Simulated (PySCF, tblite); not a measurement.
# C4H4O: changes of charge, part 2 of 3

tblite 0.8.0 and PySCF 2.14.0. Atoms count from 0.

## 9. Harmonic vibrations with GFN2-xTB

The job: settings as JSON, then the geometry in Å.

```
{"job": {"kind": "ir", "xc": "GFN2-xTB", "basis": "xTB"}, "charge": 1, "multiplicity": 2}
C     -1.511451     0.441242    -0.457168
C     -0.404756     0.248477     0.323796
C      0.774970    -0.329683    -0.183731
C      1.897434    -0.549620     0.527319
O      2.849935    -0.744545     1.098848
H     -1.534137     0.159738    -1.500157
H     -2.405541     0.886745    -0.047588
H     -0.424702     0.545150     1.365558
H      0.816318    -0.634498    -1.228606
```

Log:

```text
mode    cm-1     km/mol
  1     138.8      0.05
  2     156.9      1.20
  3     376.6     10.21
  4     401.6      1.32
  5     478.1      6.51
  6     585.5      6.52
  7     727.2     24.72
  8     903.7      0.16
  9     910.7      3.33
 10     932.2     72.04
 11    1049.6      8.24
 12    1171.9      4.13
 13    1244.1      1.78
 14    1296.3     81.44
 15    1402.5     13.48
 16    1498.5      5.92
 17    2294.6   1197.06
 18    2978.2     47.44
 19    3061.0      2.98
 20    3076.3     41.49
 21    3118.2     20.07
ZPE 166.295  H(298)-E 183.263  G(298)-E 90.807 kJ/mol  S 310.10 J/(mol K)
```

The strongest bands and the atoms that carry them (share of the mass-weighted mode):

| cm⁻¹ | km/mol | atoms |
| --- | --- | --- |
| 727 | 24.7 | H8 47 %, C2 35 %, C1 10 % |
| 932 | 72.0 | H7 41 %, H5 28 %, H6 12 % |
| 1296 | 81.4 | H5 30 %, H6 27 %, C2 17 %, C1 16 % |
| 1402 | 13.5 | C2 38 %, H6 18 %, C0 14 %, H5 13 % |
| 2295 | 1197.1 | C3 67 %, O4 30 % |
| 2978 | 47.4 | H8 92 % |
| 3076 | 41.5 | H5 57 %, H6 36 % |
| 3118 | 20.1 | H6 57 %, H5 31 %, C0 10 % |

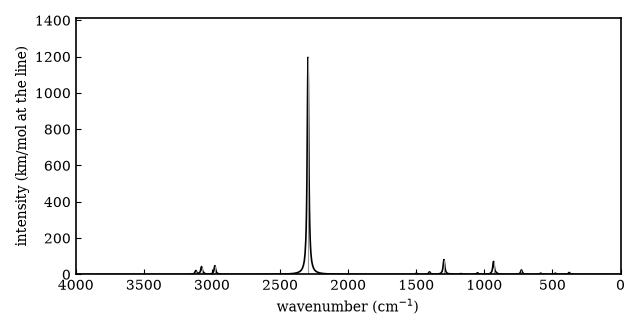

The infrared spectrum from these modes, unscaled. Lines are broadened to a width of 14 cm⁻¹ (Lorentzian).

## 10. Relaxing the molecule at PBE0-D3(BJ)/ma-def2-SVP

This step treats C₄H₄O+ (doublet), labelled `[CH2]/C=C/C#[O+]` (the label fixes atoms and charge, not where charge and spin sit).

Settings changed since step 9:

```diff
@@ -1,2 +1,2 @@
-{"job": {"kind": "ir", "xc": "GFN2-xTB", "basis": "xTB"}, "charge": 1, "multiplicity": 2}
+{"job": {"xc": "PBE0", "basis": "ma-def2-SVP", "d3": "d3bj", "grid": 1, "kind": "geom"}, "charge": 1, "multiplicity": 2}
 C     -1.511451     0.441242    -0.457168
```

Log:

```text
step   0  E = -229.26796484  max force = 0.028913
step   1  E = -229.26973332  max force = 0.002937
step   2  E = -229.26977916  max force = 0.000231
step   3  E = -229.26978181  max force = 0.000271
optimisation converged
```

Run time: 31 s. Hardware: 1 thread of Arm Neoverse N1, shared host; peak memory 0.48 GiB.

Along the way:

| step | energy from step 0 (eV) | largest force component (eV/Å) |
| --- | --- | --- |
| 0 | 0.0000 | 1.4868 |
| 1 | -0.0481 | 0.1510 |
| 2 | -0.0494 | 0.0119 |
| 3 | -0.0494 | 0.0139 |

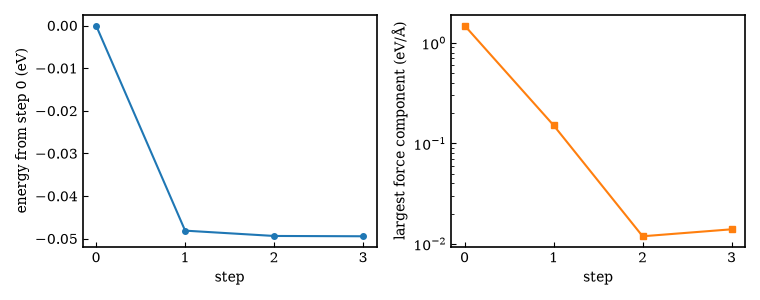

Energy and force, step by step.

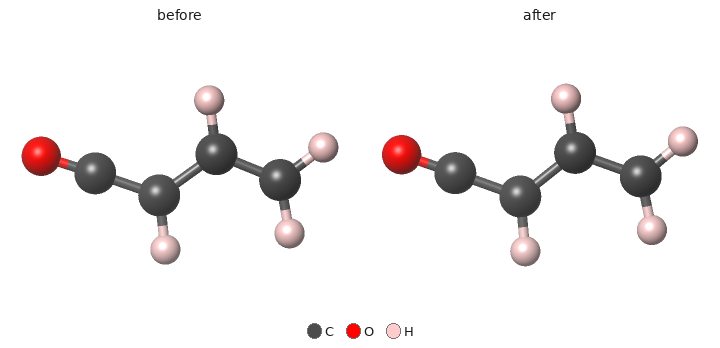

Before and after, at one scale.

Close pairs (by a distance rule), those that changed most:

| bond | before (Å) | after (Å) | change (Å) |
| --- | --- | --- | --- |
| C2–C3 | 1.347 | 1.375 | +0.028 |
| C0–C1 | 1.368 | 1.387 | +0.019 |
| C0–H5 | 1.081 | 1.094 | +0.014 |
| C0–H6 | 1.080 | 1.093 | +0.013 |
| C1–H7 | 1.083 | 1.095 | +0.012 |
| C2–H8 | 1.089 | 1.098 | +0.009 |
| C1–C2 | 1.408 | 1.400 | -0.008 |
| C3–O4 | 1.128 | 1.129 | +0.002 |

The next job starts from the end point, and lists it.

| at the end point | value |
| --- | --- |
| point group (found at 0.08 Å tolerance) | Cs |
| rotational constants (GHz, main isotopes) | 40.453, 2.392, 2.259 |
| ⟨S²⟩ | 0.769 |

## 11. Harmonic vibrations (C4H4O+ (doublet), [CH2]/C=C/C#[O+]): PBE0-D3(BJ)/ma-def2-SVP

The job: settings as JSON, then the geometry in Å.

```
{"job": {"xc": "PBE0", "basis": "ma-def2-SVP", "d3": "d3bj", "grid": 2, "kind": "hessian"}, "charge": 1, "multiplicity": 2}
C     -1.530403     0.452729    -0.421744
C     -0.380758     0.237646     0.324062
C      0.763068    -0.338922    -0.240811
C      1.902562    -0.551659     0.498858
O      2.845623    -0.732473     1.093261
H     -1.584226     0.178757    -1.479620
H     -2.413455     0.904472     0.037593
H     -0.368043     0.526141     1.380648
H      0.826721    -0.653643    -1.291133
```

Log:

```text
coarse grid: 7912 points
cycle   1  E = -229.1315779731  dE =  1.031e+00  |g| = 4.477e-01  |ddm| = 2.708e+00
cycle   2  E = -228.7360574494  dE =  3.955e-01  |g| = 1.123e+00  |ddm| = 1.288e+00
cycle   3  E = -229.2235752057  dE = -4.875e-01  |g| = 9.131e-02  |ddm| = 8.225e-01
cycle   4  E = -229.2274488018  dE = -3.874e-03  |g| = 4.881e-02  |ddm| = 1.715e-01
cycle   5  E = -229.2287838429  dE = -1.335e-03  |g| = 1.307e-02  |ddm| = 6.178e-02
cycle   6  E = -229.2289077796  dE = -1.239e-04  |g| = 5.543e-03  |ddm| = 1.992e-02
cycle   7  E = -229.2289476534  dE = -3.987e-05  |g| = 2.778e-03  |ddm| = 1.229e-02
cycle   8  E = -229.2289600126  dE = -1.236e-05  |g| = 9.458e-04  |ddm| = 8.224e-03
cycle   9  E = -229.2289611099  dE = -1.097e-06  |g| = 4.416e-04  |ddm| = 3.187e-03
final grid: 77528 points
cycle  10  E = -229.2697781724  dE =  1.027e-06  |g| = 7.925e-03  |ddm| = 2.915e-02
cycle  11  E = -229.2696752850  dE =  1.029e-04  |g| = 1.799e-02  |ddm| = 1.945e-02
cycle  12  E = -229.2698041491  dE = -1.289e-04  |g| = 1.056e-03  |ddm| = 1.319e-02
cycle  13  E = -229.2698046875  dE = -5.384e-07  |g| = 2.272e-04  |ddm| = 1.235e-03
cycle  14  E = -229.2698047236  dE = -3.610e-08  |g| = 8.062e-05  |ddm| = 3.759e-04
cycle  15  E = -229.2698047303  dE = -6.694e-09  |g| = 4.097e-05  |ddm| = 1.570e-04
cycle  16  E = -229.2698047325  dE = -2.170e-09  |g| = 2.660e-05  |ddm| = 9.422e-05
cycle  17  E = -229.2698047334  dE = -9.791e-10  |g| = 6.606e-06  |ddm| = 8.113e-05
cycle  18  E = -229.2698047335  dE = -5.673e-11  |g| = 3.912e-06  |ddm| = 2.082e-05
converged SCF energy = -229.2698047335

mode    cm-1
  1     160.4
  2     167.7
  3     404.0
  4     486.8
  5     534.5
  6     617.7
  7     751.7
  8     942.5
  9     954.7
 10     991.7
 11    1095.6
 12    1239.0
 13    1280.4
 14    1324.9
 15    1484.5
 16    1586.8
 17    2352.3
 18    3177.2
 19    3182.9
 20    3208.7
 21    3301.9
ZPE 174.927  H(298)-E 191.198  G(298)-E 99.960 kJ/mol  S 306.01 J/(mol K)
```

Run time: 6.5 min. Hardware: 1 thread of Arm Neoverse N1, shared host; peak memory 1.8 GiB.

Zero-point energy 174.93 kJ/mol (xTB gave 166.29).

## 12. Single point (C₄H₄O): wB97X-D3(BJ)/ma-def2-TZVP

Geometry: PBE0-D3(BJ)/ma-def2-SVP, that of another charge or spin state.

Settings changed since step 11:

```diff
@@ -1,2 +1,2 @@
-{"job": {"xc": "PBE0", "basis": "ma-def2-SVP", "d3": "d3bj", "grid": 2, "kind": "hessian"}, "charge": 1, "multiplicity": 2}
+{"job": {"kind": "sp", "xc": "wB97X", "basis": "ma-def2-TZVP", "d3": "d3bj", "grid": 2}, "charge": 0, "multiplicity": 1}
 C     -1.530403     0.452729    -0.421744
```

Log:

```text
coarse grid: 7912 points
cycle   1  E = -230.0633835124  dE =  9.050e-01  |g| = 6.892e-01  |ddm| = 2.523e+00
cycle   2  E = -230.0031311479  dE =  6.025e-02  |g| = 9.781e-01  |ddm| = 9.410e-01
cycle   3  E = -230.1663602726  dE = -1.632e-01  |g| = 8.216e-02  |ddm| = 4.742e-01
cycle   4  E = -230.1677336006  dE = -1.373e-03  |g| = 4.490e-02  |ddm| = 1.033e-01
cycle   5  E = -230.1683193835  dE = -5.858e-04  |g| = 7.301e-03  |ddm| = 5.490e-02
cycle   6  E = -230.1683580610  dE = -3.868e-05  |g| = 2.366e-03  |ddm| = 2.119e-02
cycle   7  E = -230.1683642184  dE = -6.157e-06  |g| = 1.363e-03  |ddm| = 8.896e-03
final grid: 77528 points
cycle   8  E = -230.1596572550  dE = -2.892e-05  |g| = 5.050e-03  |ddm| = 6.320e-02
cycle   9  E = -230.1596540392  dE =  3.216e-06  |g| = 6.791e-03  |ddm| = 7.000e-03
cycle  10  E = -230.1596618159  dE = -7.777e-06  |g| = 3.883e-04  |ddm| = 3.369e-03
cycle  11  E = -230.1596618516  dE = -3.570e-08  |g| = 1.880e-04  |ddm| = 6.294e-04
cycle  12  E = -230.1596618619  dE = -1.025e-08  |g| = 3.772e-05  |ddm| = 2.479e-04
cycle  13  E = -230.1596618627  dE = -8.563e-10  |g| = 1.915e-05  |ddm| = 1.064e-04
converged SCF energy = -230.1596618627
```

Run time: 13 s. Hardware: 1 thread of Arm Neoverse N1, shared host; peak memory 0.66 GiB.

## 13. Single point (C₄H₄O+ (doublet), [CH2]/C=C/C#[O+]): wB97X-D3(BJ)/ma-def2-TZVP

Geometry: PBE0-D3(BJ)/ma-def2-SVP.

Settings changed since step 12:

```diff
@@ -1,2 +1,2 @@
-{"job": {"kind": "sp", "xc": "wB97X", "basis": "ma-def2-TZVP", "d3": "d3bj", "grid": 2}, "charge": 0, "multiplicity": 1}
+{"job": {"kind": "sp", "xc": "wB97X", "basis": "ma-def2-TZVP", "d3": "d3bj", "grid": 2}, "charge": 1, "multiplicity": 2}
 C     -1.530403     0.452729    -0.421744
```

Log:

```text
final grid: 77528 points
cycle   1  E = -229.8546813227  dE = -2.445e-02  |g| = 1.354e-01  |ddm| = 2.957e-01
cycle   2  E = -229.8580770114  dE = -3.396e-03  |g| = 1.188e-01  |ddm| = 1.712e-01
cycle   3  E = -229.8638341770  dE = -5.757e-03  |g| = 3.867e-02  |ddm| = 7.575e-02
cycle   4  E = -229.8644352619  dE = -6.011e-04  |g| = 9.767e-03  |ddm| = 2.168e-02
cycle   5  E = -229.8646244584  dE = -1.892e-04  |g| = 5.605e-03  |ddm| = 1.569e-02
cycle   6  E = -229.8647255359  dE = -1.011e-04  |g| = 1.920e-03  |ddm| = 1.469e-02
cycle   7  E = -229.8647414830  dE = -1.595e-05  |g| = 1.105e-03  |ddm| = 7.056e-03
cycle   8  E = -229.8647434345  dE = -1.952e-06  |g| = 3.427e-04  |ddm| = 2.213e-03
cycle   9  E = -229.8647440052  dE = -5.707e-07  |g| = 1.858e-04  |ddm| = 1.282e-03
cycle  10  E = -229.8647441556  dE = -1.504e-07  |g| = 8.153e-05  |ddm| = 5.952e-04
cycle  11  E = -229.8647441914  dE = -3.578e-08  |g| = 3.869e-05  |ddm| = 3.147e-04
cycle  12  E = -229.8647441965  dE = -5.107e-09  |g| = 1.518e-05  |ddm| = 1.504e-04
converged SCF energy = -229.8647441965
```

It took 32 s on 1 thread of Arm Neoverse N1, shared host; peak memory 0.75 GiB.

## 14. Single point (C₄H₄O): wB97X-D3(BJ)/ma-def2-TZVP in dichloromethane

Geometry: PBE0-D3(BJ)/ma-def2-SVP.

The job: settings as JSON, then the geometry in Å.

```
{"job": {"kind": "sp", "xc": "wB97X", "basis": "ma-def2-TZVP", "d3": "d3bj", "grid": 2, "solvent": "dichloromethane"}, "charge": 0, "multiplicity": 1}
C     -1.531242     0.450967    -0.433232
C     -0.425947     0.241913     0.297527
C      0.802001    -0.349565    -0.211517
C      1.886845    -0.549762     0.522053
O      2.842177    -0.729872     1.154419
H     -1.581406     0.181555    -1.491789
H     -2.419601     0.900404     0.013614
H     -0.425832     0.529311     1.354370
H      0.883953    -0.663933    -1.256814
```

Log:

```text
final grid: 77528 points
cycle   1  E = -230.1736610063  dE = -2.968e-04  |g| = 1.790e-02  |ddm| = 1.887e-01
cycle   2  E = -230.1736573178  dE =  3.689e-06  |g| = 2.149e-02  |ddm| = 5.286e-02
cycle   3  E = -230.1737358192  dE = -7.850e-05  |g| = 2.471e-03  |ddm| = 1.089e-02
cycle   4  E = -230.1737380261  dE = -2.207e-06  |g| = 1.172e-03  |ddm| = 9.446e-03
cycle   5  E = -230.1737385711  dE = -5.450e-07  |g| = 1.703e-04  |ddm| = 3.727e-03
cycle   6  E = -230.1737385844  dE = -1.336e-08  |g| = 6.338e-05  |ddm| = 5.086e-04
cycle   7  E = -230.1737385863  dE = -1.832e-09  |g| = 2.134e-05  |ddm| = 2.493e-04
converged SCF energy = -230.1737385863
```

Wall time 12 s (1 thread of Arm Neoverse N1, shared host); peak memory 0.73 GiB.

## 15. Single point (C4H4O+ (doublet), [CH2]/C=C/C#[O+]): wB97X-D3(BJ)/ma-def2-TZVP in dichloromethane

Geometry: PBE0-D3(BJ)/ma-def2-SVP.

The job: settings as JSON, then the geometry in Å.

```
{"job": {"kind": "sp", "xc": "wB97X", "basis": "ma-def2-TZVP", "d3": "d3bj", "grid": 2, "solvent": "dichloromethane"}, "charge": 1, "multiplicity": 2}
C     -1.530403     0.452729    -0.421744
C     -0.380758     0.237646     0.324062
C      0.763068    -0.338922    -0.240811
C      1.902562    -0.551659     0.498858
O      2.845623    -0.732473     1.093261
H     -1.584226     0.178757    -1.479620
H     -2.413455     0.904472     0.037593
H     -0.368043     0.526141     1.380648
H      0.826721    -0.653643    -1.291133
```

Log:

```text
final grid: 77528 points
cycle   1  E = -229.9502759503  dE = -4.800e-04  |g| = 2.769e-02  |ddm| = 1.697e-01
cycle   2  E = -229.9500692290  dE =  2.067e-04  |g| = 3.819e-02  |ddm| = 5.033e-02
cycle   3  E = -229.9505615021  dE = -4.923e-04  |g| = 1.969e-03  |ddm| = 1.621e-02
cycle   4  E = -229.9505652877  dE = -3.786e-06  |g| = 1.042e-03  |ddm| = 7.670e-03
cycle   5  E = -229.9505662719  dE = -9.842e-07  |g| = 2.905e-04  |ddm| = 2.487e-03
cycle   6  E = -229.9505665025  dE = -2.306e-07  |g| = 1.852e-04  |ddm| = 6.144e-04
cycle   7  E = -229.9505666159  dE = -1.134e-07  |g| = 7.291e-05  |ddm| = 5.698e-04
cycle   8  E = -229.9505666365  dE = -2.059e-08  |g| = 3.615e-05  |ddm| = 2.155e-04
cycle   9  E = -229.9505666420  dE = -5.583e-09  |g| = 1.929e-05  |ddm| = 1.201e-04
converged SCF energy = -229.9505666420
```

Run time: 23 s. Hardware: 1 thread of Arm Neoverse N1, shared host; peak memory 0.73 GiB.

## 16. Single point (C₄H₄O− (doublet)): wB97X-D3(BJ)/ma-def2-TZVP

Geometry: PBE0-D3(BJ)/ma-def2-SVP, that of another charge or spin state.

The job: settings as JSON, then the geometry in Å.

```
{"job": {"kind": "sp", "xc": "wB97X", "basis": "ma-def2-TZVP", "d3": "d3bj", "grid": 2}, "charge": -1, "multiplicity": 2}
C     -1.531242     0.450967    -0.433232
C     -0.425947     0.241913     0.297527
C      0.802001    -0.349565    -0.211517
C      1.886845    -0.549762     0.522053
O      2.842177    -0.729872     1.154419
H     -1.581406     0.181555    -1.491789
H     -2.419601     0.900404     0.013614
H     -0.425832     0.529311     1.354370
H      0.883953    -0.663933    -1.256814
```

Log:

```text
final grid: 77528 points
cycle   1  E = -230.1268538776  dE = -2.530e-03  |g| = 1.454e-01  |ddm| = 3.266e+02
cycle   2  E = -230.1239562416  dE =  2.898e-03  |g| = 1.704e-01  |ddm| = 3.479e+02
cycle   3  E = -230.1380070431  dE = -1.405e-02  |g| = 1.466e-02  |ddm| = 1.089e+02
cycle   4  E = -230.1382275108  dE = -2.205e-04  |g| = 6.905e-03  |ddm| = 4.044e+01
cycle   5  E = -230.1384293715  dE = -2.019e-04  |g| = 6.015e-03  |ddm| = 6.076e+01
cycle   6  E = -230.1386973000  dE = -2.679e-04  |g| = 5.290e-03  |ddm| = 8.630e+01
cycle   7  E = -230.1392172317  dE = -5.199e-04  |g| = 4.348e-03  |ddm| = 1.820e+02
cycle   8  E = -230.1394616169  dE = -2.444e-04  |g| = 4.153e-03  |ddm| = 8.197e+01
cycle   9  E = -230.1396371483  dE = -1.755e-04  |g| = 3.747e-03  |ddm| = 4.744e+01
cycle  10  E = -230.1398529548  dE = -2.158e-04  |g| = 2.876e-03  |ddm| = 4.077e+01
cycle  11  E = -230.1400798765  dE = -2.269e-04  |g| = 2.532e-03  |ddm| = 2.123e+01
cycle  12  E = -230.1401928137  dE = -1.129e-04  |g| = 1.455e-03  |ddm| = 1.540e+01
cycle  13  E = -230.1402195839  dE = -2.677e-05  |g| = 2.755e-03  |ddm| = 1.049e+01
cycle  14  E = -230.1402858791  dE = -6.630e-05  |g| = 1.324e-03  |ddm| = 1.029e+01
cycle  15  E = -230.1403162900  dE = -3.041e-05  |g| = 8.595e-04  |ddm| = 4.449e+00
cycle  16  E = -230.1403362623  dE = -1.997e-05  |g| = 9.413e-04  |ddm| = 4.177e+00
cycle  17  E = -230.1403488228  dE = -1.256e-05  |g| = 5.403e-04  |ddm| = 1.770e+00
cycle  18  E = -230.1403553070  dE = -6.484e-06  |g| = 5.353e-04  |ddm| = 4.080e+00
cycle  19  E = -230.1403576603  dE = -2.353e-06  |g| = 2.348e-04  |ddm| = 5.238e+00
cycle  20  E = -230.1403581903  dE = -5.300e-07  |g| = 8.853e-05  |ddm| = 3.216e+00
cycle  21  E = -230.1403582471  dE = -5.677e-08  |g| = 6.995e-05  |ddm| = 9.872e-01
cycle  22  E = -230.1403582653  dE = -1.822e-08  |g| = 3.834e-05  |ddm| = 4.979e-01
cycle  23  E = -230.1403582803  dE = -1.497e-08  |g| = 2.712e-05  |ddm| = 2.661e-01
cycle  24  E = -230.1403582876  dE = -7.319e-09  |g| = 2.407e-05  |ddm| = 2.134e-02
converged SCF energy = -230.1403582876
```

Wall time 51 s (1 thread of Arm Neoverse N1, shared host); peak memory 0.73 GiB.

## 17. Optimising the geometry with GFN2-xTB

This step treats C₄H₄O− (doublet), labelled `[CH2][CH-]C=C=O` (the label fixes atoms and charge, not where charge and spin sit).

The job: settings as JSON, then the geometry in Å.

```
{"job": {"kind": "relax", "xc": "GFN2-xTB", "basis": "xTB"}, "charge": -1, "multiplicity": 2}
C     -1.515000     0.444800    -0.438500
C     -0.436700     0.250600     0.274500
C      0.819400    -0.357200    -0.208300
C      1.884400    -0.535100     0.501500
O      2.839000    -0.733700     1.165800
H     -1.592400     0.179800    -1.500600
H     -2.419200     0.906200     0.002600
H     -0.414400     0.538300     1.359400
H      0.893000    -0.670800    -1.258000
```

Log:

```text
step      E/eV     max force
  0    -400.53625    5.486
  1    -400.51428    7.786
  2    -400.79649    1.919
  3    -400.83392    1.412
  4    -400.85913    0.503
  5    -400.87147    0.393
  6    -400.88547    0.347
  7    -400.88804    0.158
  8    -400.88958    0.142
  9    -400.89140    0.190
 10    -400.89608    0.356
 11    -400.91404    1.010
 12    -400.69653    3.624
 13    -400.93812    0.760
 14    -400.95731    0.719
 15    -400.94358    3.538
 16    -401.08752    0.575
 17    -401.12538    0.429
 18    -401.15213    0.961
 19    -401.16268    0.359
 20    -401.17201    0.354
 21    -401.18239    0.428
 22    -401.19139    0.355
 23    -401.19738    0.267
 24    -401.20087    0.168
 25    -401.20256    0.159
 26    -401.20384    0.154
 27    -401.20565    0.158
 28    -401.20730    0.156
 29    -401.20856    0.125
 30    -401.20958    0.117
 31    -401.21066    0.138
 32    -401.21160    0.099
 33    -401.21230    0.102
 34    -401.21290    0.097
 35    -401.21361    0.150
 36    -401.21438    0.138
 37    -401.21485    0.061
 38    -401.21499    0.053
 39    -401.21504    0.033
 40    -401.21507    0.024
 41    -401.21508    0.011
 42    -401.21508    0.003
```

Relaxation path: (not every step is listed) (the energy doesn't fall at every step)

| step | energy from step 0 (eV) | largest force (eV/Å) |
| --- | --- | --- |
| 0 | 0.0000 | 5.4858 |
| 1 | 0.0220 | 7.7856 |
| 2 | -0.2602 | 1.9188 |
| 3 | -0.2977 | 1.4116 |
| 4 | -0.3229 | 0.5033 |
| 5 | -0.3352 | 0.3927 |
| 6 | -0.3492 | 0.3473 |
| 7 | -0.3518 | 0.1577 |
| 8 | -0.3533 | 0.1416 |
| 10 | -0.3598 | 0.3558 |
| 12 | -0.1603 | 3.6244 |
| 14 | -0.4211 | 0.7185 |
| 16 | -0.5513 | 0.5747 |
| 18 | -0.6159 | 0.9615 |
| 20 | -0.6358 | 0.3544 |
| 22 | -0.6551 | 0.3550 |
| 24 | -0.6646 | 0.1682 |
| 26 | -0.6676 | 0.1542 |
| 28 | -0.6710 | 0.1562 |
| 30 | -0.6733 | 0.1169 |
| 32 | -0.6753 | 0.0988 |
| 34 | -0.6766 | 0.0971 |
| 36 | -0.6781 | 0.1377 |
| 37 | -0.6786 | 0.0608 |
| 38 | -0.6787 | 0.0532 |
| 39 | -0.6788 | 0.0333 |
| 40 | -0.6788 | 0.0237 |
| 41 | -0.6788 | 0.0114 |
| 42 | -0.6788 | 0.0032 |

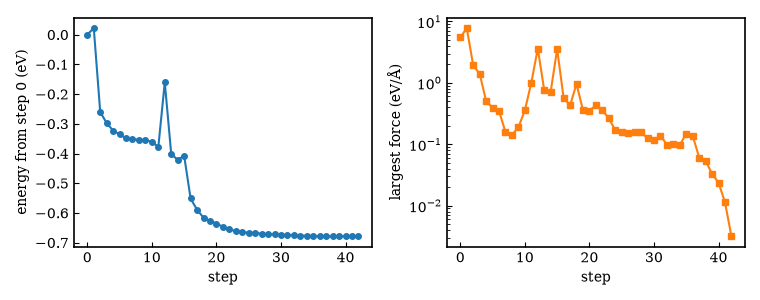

Energy and largest force along the relaxation.

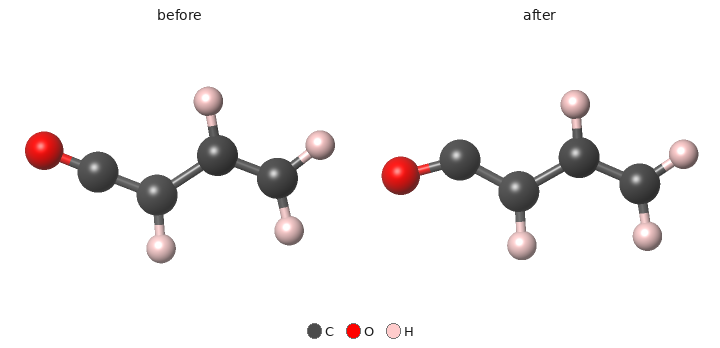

Before and after, at one scale.

Distances of close pairs at the start and the end, largest changes first:

| bond | before (Å) | after (Å) | change (Å) |
| --- | --- | --- | --- |
| C3–O4 | 1.180 | 1.250 | +0.070 |
| C2–C3 | 1.292 | 1.361 | +0.069 |
| C1–C2 | 1.477 | 1.415 | -0.062 |
| C0–C1 | 1.307 | 1.348 | +0.041 |
| C1–H7 | 1.123 | 1.090 | -0.033 |
| C0–H6 | 1.107 | 1.082 | -0.025 |
| C0–H5 | 1.097 | 1.081 | -0.017 |
| C2–H8 | 1.098 | 1.104 | +0.006 |

The end geometry stands in the next job.

(Part 2 of 3 ends here.)
